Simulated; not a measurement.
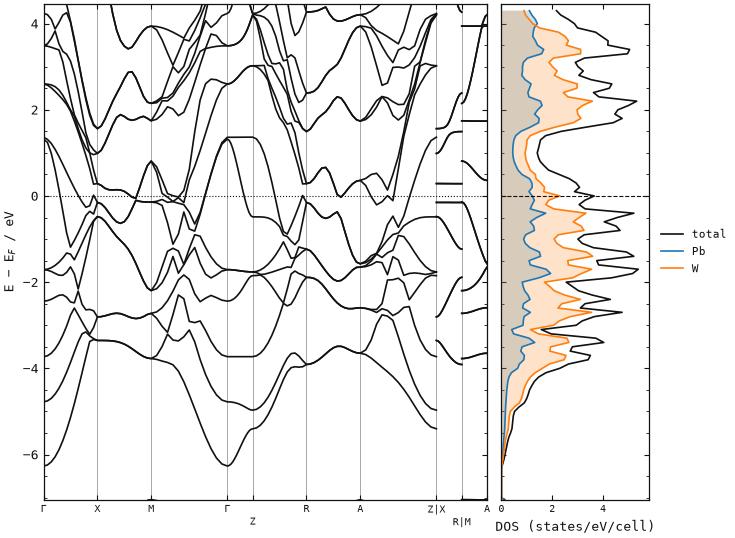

Band structure and density of states. Energies are counted from the Fermi level. The partial curves are projected on Löwdin-orthogonalised atomic shells.

Calculation on PbW, space group P4/nmm (No. 129), 4 atoms in the cell.

Level of theory: DFT PBE, scalar-relativistic, plane waves, PAW, no spin polarisation, 12×12×6 k mesh, 420 eV cutoff, Gaussian smearing of 0.1 eV.

Question: Does this material conduct, going by its bands?

Answer: A metal: bands cross the Fermi level along this path.

Question: What is the density of states at the Fermi level?

Answer: The density of states at the Fermi level is about 3.2 per eV and cell (mean within 0.25 eV), or 0.8 per atom.

The structure is an invented one, so it need not be a known or stable phase. Spin-orbit coupling is left out, which matters for Pb and W.

Timing: the PBE single point behind this (4 atoms in its input) took 69 s of wall time on one thread of Arm Neoverse V2, with a peak memory of 0.69 GiB. The host was shared, and the program was a development build.
